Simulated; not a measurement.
```sh
dft run in.yaml --threads 2 --pin off --events-out ev --progress --plain --max-ram 4352MiB
```

```yaml
crystal:
  periodic: [false, false, false]
  atoms:
    - {symbol: Si, position_ang: [0.782416, -1.290618, 0.217921]}
    - {symbol: C, position_ang: [-0.029368, 0.151890, -0.005074]}
    - {symbol: C, position_ang: [-0.645410, 1.290952, -0.176458]}
    - {symbol: Cl, position_ang: [-0.089708, -3.097815, -0.084185]}
    - {symbol: H, position_ang: [-0.644294, 1.811700, -1.134364]}
    - {symbol: H, position_ang: [-1.191684, 1.780974, 0.629875]}
    - {symbol: H, position_ang: [2.179500, -1.404029, 0.650610]}
basis:
  gaussian: {orbitals: def2-TZVPP}
hamiltonian: {xc: pbe, dispersion: d4}
```

Work out the structure from the coordinates.

The molecule is C2H3ClSi. This geometry has Cs symmetry. Coordination: 1 Si trigonal planar; 1 C linear; 1 C trigonal planar.

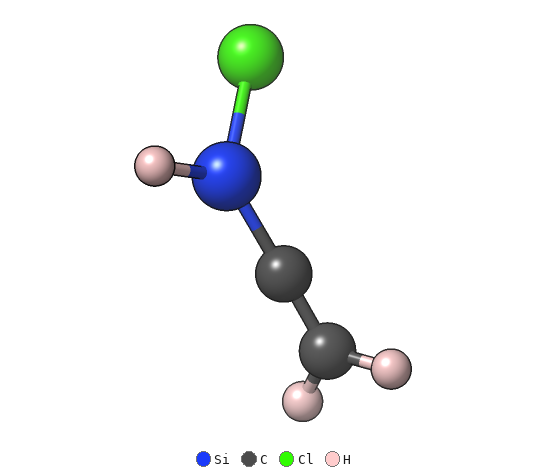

Run time: the PBE-D4/def2-TZVPP run behind this (7 atoms in its input) took 1.7 s on 2 threads of AMD EPYC 7B13. The host was shared, so the time is rough. The program was a development build.
